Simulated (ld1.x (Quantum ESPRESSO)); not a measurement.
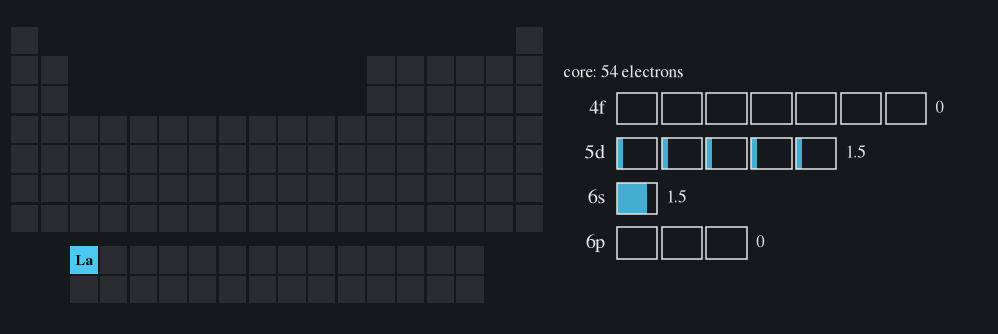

Left, the place of lanthanum in the periodic table; right, the valence shells of the reference configuration: a box for each of the 2l + 1 orbitals, shaded by the share of the shell that is filled, with the electron count at the right.

## Run report: La, pseudopotential generation (part 1 of 2)

System: lanthanum (La, Z = 57), core [Xe], reference valence 4f0 5d1.5 6s1.5 6p0, valence charge 3.
Method: TM potential, revPBE, scalar-relativistic, made with ld1.x (Quantum ESPRESSO) 7.5.

## Results in brief

- outcome: generated, with a ghost state
- cutoffs needed: 10 Ry and 18 Ry (the cutoffs, on a coarse ladder, from which the occupation-weighted sum of valence levels, in a spherical-Bessel basis at the reference potential, stays within 10 and 1 mRy of its value at 400 Ry); ghost states and empty shells don't enter this sum
- ghost test: ghost states below the valence levels: s at -15.1 eV, p at -1.87 eV (spherical-Bessel basis up to 400 Ry, 20 bohr box)
- configuration tests: 2 of 7 tests not solved
- largest excitation error among the tests solved: -89 meV (all-electron minus pseudo) for 4f0 5d1 6s0 6p0
- range over which the phases arctan(r u′/u) at the test radius agree within 0.05 rad (a looser test near the poles than one of phase shifts): s: between about -1.0 and 2.1 Ry; d: up to about 1.2 Ry; f: up to about 0.6 Ry; p: not judged, the stored energies step over a narrow level
- hardware: 1 CPU thread, shared host
- wall time: 1.9 s

## Notes

The potential has a bound ghost state, so it can't be used as it stands.

## The input
```
 &input
   title='La', zed=57., rel=1, dft='REVPBE', iswitch=3,
   config='[Xe] 4f0 5d1.5 6s1.5 6p0',
   nld=4, rlderiv=3.95, eminld=-2.0, emaxld=5.0, deld=0.02
 /
 &inputp
   pseudotype=2, tm=.true., lloc=2,
   nlcc=.true.,
   file_pseudopw='La.UPF', file_wfcaegen='ae.wfc', file_wfcncgen='nc.wfc', file_beta='beta', file_chi='chi'
 /
4
6S  1  0   1.50   0.00  2.90  2.90  0.0
6P  2  1   0.00   0.00  3.65  3.65  0.0
4F  4  3   0.00   0.00  1.70  1.70  0.0
5D  3  2   1.50   0.00  2.75  2.75  0.0
 &test
   configts(1)='4f0 5d1.5 6s1.5 6p0'
 /
```

## Input of the test run
```
 &input
   title='La', zed=57., rel=1, dft='REVPBE', iswitch=2,
   config='[Xe] 4f0 5d1.5 6s1.5 6p0'
 /
 &test
   file_pseudo='La.UPF', nconf=8,
   configts(1)='4f0 5d1.5 6s1.5 6p0',
   configts(2)='4f0 5d1 6s2 6p0',
   configts(3)='4f0 5d1 6s1 6p0',
   configts(4)='4f0 5d1 6s0 6p0',
   configts(5)='4f0 5d2 6s1 6p0',
   configts(6)='4f0 5d1 6s0 6p1',
   configts(7)='4f0 5d1 6s1 6p1',
   configts(8)='4f0 5d1 6s1.5 6p0'
 /
```

Run as:
```bash
ld1.x < La.in > La.out
```

## The program's output
```
     Program LD1 v.7.5
     --------------------------- All-electron run ----------------------------

     La
     scalar relativistic calculation

     atomic number is 57.00
     dft =REVPBE   lsd =0 sic =0 latt =0  beta=0.20 tr2=1.0E-14
     Exchange-correlation= REVPBE
                           (   1   4   4   4   0   0   0)
     mesh =1253 r(mesh) = 100.17801 a.u. xmin = -7.00 dx = 0.01250
     1 Ry =  13.60569312 eV, c = 137.03599908

     n l     nl                  e(Ry)          e(Ha)          e(eV)
     1 0     1S 1( 2.00)     -2848.2934     -1424.1467    -38753.0062
     2 0     2S 1( 2.00)      -453.3647      -226.6823     -6168.3405
     2 1     2P 1( 6.00)      -406.2801      -203.1401     -5527.7224
     3 0     3S 1( 2.00)       -96.9206       -48.4603     -1318.6713
     3 1     3P 1( 6.00)       -81.8890       -40.9445     -1114.1565
     4 0     4S 1( 2.00)       -19.5233        -9.7616      -265.6278
     4 1     4P 1( 6.00)       -14.6364        -7.3182      -199.1385
     3 2     3D 1(10.00)       -60.3114       -30.1557      -820.5783
     5 0     5S 1( 2.00)        -2.7976        -1.3988       -38.0627
     5 1     5P 1( 6.00)        -1.5892        -0.7946       -21.6225
     4 2     4D 1(10.00)        -7.5671        -3.7836      -102.9562
     4 3     4F 1( 0.00)        -0.2542        -0.1271        -3.4587
     5 2     5D 1( 1.50)        -0.1878        -0.0939        -2.5550
     6 0     6S 1( 1.50)        -0.2453        -0.1227        -3.3381
     6 1     6P 1( 0.00)        -0.0862        -0.0431        -1.1727

     final scf error:  4.0E-15 reached in  27 iterations

     Etot =  -16987.080708 Ry,   -8493.540354 Ha, -231121.007169 eV

     Ekin =   17969.268950 Ry,    8984.634475 Ha,  244484.358980 eV
     Encl =  -41112.852894 Ry,  -20556.426447 Ha, -559368.859890 eV
     Eh   =    6563.302344 Ry,    3281.651172 Ha,   89298.277563 eV
     Exc  =    -406.799108 Ry,    -203.399554 Ha,   -5534.783823 eV

     normalization and overlap integrals

     s(1S/1S) =  1.000000  <r> =   0.0251  <r2> =    0.0009  r(max) =   0.0161
     s(2S/2S) =  1.000000  <r> =   0.1074  <r2> =    0.0136  r(max) =   0.0914
     s(2P/2P) =  1.000000  <r> =   0.0942  <r2> =    0.0108  r(max) =   0.0729
     s(3S/3S) =  1.000000  <r> =   0.2851  <r2> =    0.0929  r(max) =   0.2610
     s(3P/3P) =  1.000000  <r> =   0.2832  <r2> =    0.0929  r(max) =   0.2546
     s(4S/4S) =  1.000000  <r> =   0.6542  <r2> =    0.4826  r(max) =   0.6108
     s(4P/4P) =  1.000000  <r> =   0.6930  <r2> =    0.5458  r(max) =   0.6341
     s(3D/3D) =  1.000000  <r> =   0.2599  <r2> =    0.0797  r(max) =   0.2111
     s(5S/5S) =  1.000000  <r> =   1.5606  <r2> =    2.7352  r(max) =   1.4112
     s(5P/5P) =  1.000000  <r> =   1.8106  <r2> =    3.7153  r(max) =   1.5991
     s(4D/4D) =  1.000000  <r> =   0.7674  <r2> =    0.6828  r(max) =   0.6750
     s(4F/4F) =  1.000000  <r> =   1.1933  <r2> =    1.9351  r(max) =   0.7460
     s(5D/5D) =  1.000000  <r> =   3.1047  <r2> =   11.7620  r(max) =   2.2411
     s(6S/6S) =  1.000000  <r> =   4.5429  <r2> =   23.4304  r(max) =   3.8843
     s(6P/6P) =  1.000000  <r> =   6.3485  <r2> =   46.5053  r(max) =   5.1138

     ------------------------ End of All-electron run ------------------------

     --------------------- Generating NC pseudopotential ---------------------

      Generating local pot.: lloc=2, matching radius rcloc =   2.7500

      Computing core charge for nlcc:

       r > 2.67 : true rho core
       r < 2.67 : rho core = a sin(br)/r    a=   1.23  b=   1.02

      Integrated core pseudo-charge :   4.06

      Wfc   6S  rcut= 2.878  Using Troullier-Martins method

      Wfc   6P  rcut= 3.695  Using Troullier-Martins method

      Wfc   4F  rcut= 1.702  Using Troullier-Martins method

     ------------------- End of pseudopotential generation -------------------

     --------------------------- All-electron run ----------------------------

     La
     scalar relativistic calculation

     atomic number is 57.00
     dft =REVPBE   lsd =0 sic =0 latt =0  beta=0.20 tr2=1.0E-14
     Exchange-correlation= REVPBE
                           (   1   4   4   4   0   0   0)
     mesh =1253 r(mesh) = 100.17801 a.u. xmin = -7.00 dx = 0.01250
     1 Ry =  13.60569312 eV, c = 137.03599908

     n l     nl                  e(Ry)          e(Ha)          e(eV)
     1 0     1S 1( 2.00)     -2848.2934     -1424.1467    -38753.0062
     2 0     2S 1( 2.00)      -453.3647      -226.6823     -6168.3405
     2 1     2P 1( 6.00)      -406.2801      -203.1401     -5527.7224
     3 0     3S 1( 2.00)       -96.9206       -48.4603     -1318.6713
     3 1     3P 1( 6.00)       -81.8890       -40.9445     -1114.1565
     4 0     4S 1( 2.00)       -19.5233        -9.7616      -265.6278
     4 1     4P 1( 6.00)       -14.6364        -7.3182      -199.1385
     3 2     3D 1(10.00)       -60.3114       -30.1557      -820.5783
     5 0     5S 1( 2.00)        -2.7976        -1.3988       -38.0627
     5 1     5P 1( 6.00)        -1.5892        -0.7946       -21.6225
     4 2     4D 1(10.00)        -7.5671        -3.7836      -102.9562
     4 3     4F 1( 0.00)        -0.2542        -0.1271        -3.4587
     5 2     5D 1( 1.50)        -0.1878        -0.0939        -2.5550
     6 0     6S 1( 1.50)        -0.2453        -0.1227        -3.3381
     6 1     6P 1( 0.00)        -0.0862        -0.0431        -1.1727

     final scf error:  4.0E-15 reached in  27 iterations

     Etot =  -16987.080708 Ry,   -8493.540354 Ha, -231121.007169 eV

     Ekin =   17969.268950 Ry,    8984.634475 Ha,  244484.358980 eV
     Encl =  -41112.852894 Ry,  -20556.426447 Ha, -559368.859890 eV
     Eh   =    6563.302344 Ry,    3281.651172 Ha,   89298.277563 eV
     Exc  =    -406.799108 Ry,    -203.399554 Ha,   -5534.783823 eV

     normalization and overlap integrals

     s(1S/1S) =  1.000000  <r> =   0.0251  <r2> =    0.0009  r(max) =   0.0161
     s(2S/2S) =  1.000000  <r> =   0.1074  <r2> =    0.0136  r(max) =   0.0914
     s(2P/2P) =  1.000000  <r> =   0.0942  <r2> =    0.0108  r(max) =   0.0729
     s(3S/3S) =  1.000000  <r> =   0.2851  <r2> =    0.0929  r(max) =   0.2610
     s(3P/3P) =  1.000000  <r> =   0.2832  <r2> =    0.0929  r(max) =   0.2546
     s(4S/4S) =  1.000000  <r> =   0.6542  <r2> =    0.4826  r(max) =   0.6108
     s(4P/4P) =  1.000000  <r> =   0.6930  <r2> =    0.5458  r(max) =   0.6341
     s(3D/3D) =  1.000000  <r> =   0.2599  <r2> =    0.0797  r(max) =   0.2111
     s(5S/5S) =  1.000000  <r> =   1.5606  <r2> =    2.7352  r(max) =   1.4112
     s(5P/5P) =  1.000000  <r> =   1.8106  <r2> =    3.7153  r(max) =   1.5991
     s(4D/4D) =  1.000000  <r> =   0.7674  <r2> =    0.6828  r(max) =   0.6750
     s(4F/4F) =  1.000000  <r> =   1.1933  <r2> =    1.9351  r(max) =   0.7460
     s(5D/5D) =  1.000000  <r> =   3.1047  <r2> =   11.7620  r(max) =   2.2411
     s(6S/6S) =  1.000000  <r> =   4.5429  <r2> =   23.4304  r(max) =   3.8843
     s(6P/6P) =  1.000000  <r> =   6.3485  <r2> =   46.5053  r(max) =   5.1138

     ------------------------ End of All-electron run ------------------------

     Computing logarithmic derivative in   3.95792
     Computing logarithmic derivative in   3.95792
     Computing the partial wave expansion
     R is outside the sphere for l=    0 j= 0.00
     R is outside the sphere for l=    1 j= 0.00
       no projector for channel:   2
     R is outside the sphere for l=    3 j= 0.00

     ---------------------- Testing the pseudopotential ----------------------

     La
     scalar relativistic calculation

     atomic number is 57.00   valence charge is  3.00
     dft =REVPBE   lsd =0 sic =0 latt =0  beta=0.20 tr2=1.0E-14
     mesh =1253 r(mesh) = 100.17801 xmin = -7.00 dx = 0.01250

     n l     nl             e AE (Ry)        e PS (Ry)    De AE-PS (Ry)
     4 3     4F   1( 0.00)       -0.25421       -0.25421       -0.00000
     3 2     5D   1( 1.50)       -0.18779       -0.18779       -0.00000
     1 0     6S   1( 1.50)       -0.24535       -0.24535       -0.00000
     2 1     6P   1( 0.00)       -0.08619       -0.08619       -0.00000

     eps = 3.9E-15  iter =  7

     Etot =  -16987.080708 Ry,   -8493.540354 Ha, -231121.007169 eV
     Etotps =    -5.124147 Ry,      -2.562074 Ha,     -69.717573 eV

     Ekin =       2.308839 Ry,       1.154419 Ha,      31.413354 eV
     Encl =      -6.112677 Ry,      -3.056338 Ha,     -83.167207 eV
     Ehrt =       2.128478 Ry,       1.064239 Ha,      28.959423 eV
     Ecxc =      -3.809929 Ry,      -1.904964 Ha,     -51.836718 eV
     (Ecc =      -2.495793 Ry,      -1.247896 Ha,     -33.956989 eV)
     Epseu=       0.361141 Ry,       0.180571 Ha,       4.913575 eV

     ---------------------- End of pseudopotential test ----------------------
```

## Output of the test run (extracts)
```
     ---------------------- Testing the pseudopotential ----------------------

     La
     scalar relativistic calculation

     atomic number is 57.00   valence charge is  3.00
     dft =REVPBE   lsd =0 sic =0 latt =0  beta=0.20 tr2=1.0E-14
     mesh =1253 r(mesh) = 100.17801 xmin = -7.00 dx = 0.01250

     n l     nl             e AE (Ry)        e PS (Ry)    De AE-PS (Ry)
     4 3     4F   1( 0.00)       -0.25421       -0.25421       -0.00000
     3 2     5D   1( 1.50)       -0.18779       -0.18779       -0.00000
     1 0     6S   1( 1.50)       -0.24535       -0.24535       -0.00000
     2 1     6P   1( 0.00)       -0.08619       -0.08619       -0.00000

     eps = 7.7E-15  iter =  6

     Etot =  -16987.080708 Ry,   -8493.540354 Ha, -231121.007168 eV
     Etotps =    -5.124147 Ry,      -2.562074 Ha,     -69.717572 eV

     Ekin =       2.308839 Ry,       1.154420 Ha,      31.413355 eV
     Encl =      -6.112677 Ry,      -3.056338 Ha,     -83.167207 eV
     Ehrt =       2.128478 Ry,       1.064239 Ha,      28.959423 eV
     Ecxc =      -3.809929 Ry,      -1.904964 Ha,     -51.836718 eV
     (Ecc =      -2.495793 Ry,      -1.247896 Ha,     -33.956989 eV)
     Epseu=       0.361141 Ry,       0.180571 Ha,       4.913575 eV

     ---------------------- End of pseudopotential test ----------------------

     ---------------------- Testing the pseudopotential ----------------------

     La
     scalar relativistic calculation

     atomic number is 57.00   valence charge is  3.00
     dft =REVPBE   lsd =0 sic =0 latt =0  beta=0.20 tr2=1.0E-14
     mesh =1253 r(mesh) = 100.17801 xmin = -7.00 dx = 0.01250

     n l     nl             e AE (Ry)        e PS (Ry)    De AE-PS (Ry)
     4 3     4F   1( 0.00)       -0.31710       -0.33646        0.01936  !
     3 2     5D   1( 1.00)       -0.22480       -0.22945        0.00465
     1 0     6S   1( 2.00)       -0.26737       -0.26778        0.00041
     2 1     6P   1( 0.00)       -0.09835       -0.09835        0.00000

     eps = 6.3E-15  iter = 12

     Etot =  -16987.105739 Ry,   -8493.552870 Ha, -231121.347738 eV
     Etotps =    -5.148277 Ry,      -2.574138 Ha,     -70.045872 eV
     dEtot_ae =      -0.025031 Ry
     dEtot_ps =      -0.024130 Ry,   Delta E=      -0.000902 Ry

     Ekin =       1.791870 Ry,       0.895935 Ha,      24.379632 eV
     Encl =      -5.763979 Ry,      -2.881989 Ha,     -78.422924 eV
     Ehrt =       2.048899 Ry,       1.024450 Ha,      27.876691 eV
     Ecxc =      -3.725950 Ry,      -1.862975 Ha,     -50.694135 eV
     (Ecc =      -2.495793 Ry,      -1.247896 Ha,     -33.956989 eV)
     Epseu=       0.500883 Ry,       0.250442 Ha,       6.814864 eV

     ---------------------- End of pseudopotential test ----------------------

     ---------------------- Testing the pseudopotential ----------------------

     La
     scalar relativistic calculation

     atomic number is 57.00   valence charge is  3.00
     dft =REVPBE   lsd =0 sic =0 latt =0  beta=0.20 tr2=1.0E-14
     mesh =1253 r(mesh) = 100.17801 xmin = -7.00 dx = 0.01250

     n l     nl             e AE (Ry)        e PS (Ry)    De AE-PS (Ry)
     4 3     4F   1( 0.00)       -0.74290       -0.76803        0.02513  !
     3 2     5D   1( 1.00)       -0.62111       -0.63042        0.00931  !
     1 0     6S   1( 1.00)       -0.60545       -0.60801        0.00255
     2 1     6P   1( 0.00)       -0.39218       -0.39218        0.00000

     eps = 6.0E-15  iter =  9

     Etot =  -16986.672385 Ry,   -8493.336193 Ha, -231115.451655 eV
     Etotps =    -4.713514 Ry,      -2.356757 Ha,     -64.130628 eV
     dEtot_ae =       0.408323 Ry
     dEtot_ps =       0.410633 Ry,   Delta E=      -0.002310 Ry

     Ekin =       1.828189 Ry,       0.914095 Ha,      24.873785 eV
     Encl =      -4.466921 Ry,      -2.233460 Ha,     -60.775556 eV
     Ehrt =       1.054432 Ry,       0.527216 Ha,      14.346284 eV
     Ecxc =      -3.446122 Ry,      -1.723061 Ha,     -46.886873 eV
     (Ecc =      -2.495793 Ry,      -1.247896 Ha,     -33.956989 eV)
     Epseu=       0.316907 Ry,       0.158453 Ha,       4.311733 eV

     ---------------------- End of pseudopotential test ----------------------
```

(Continued in part 2.)
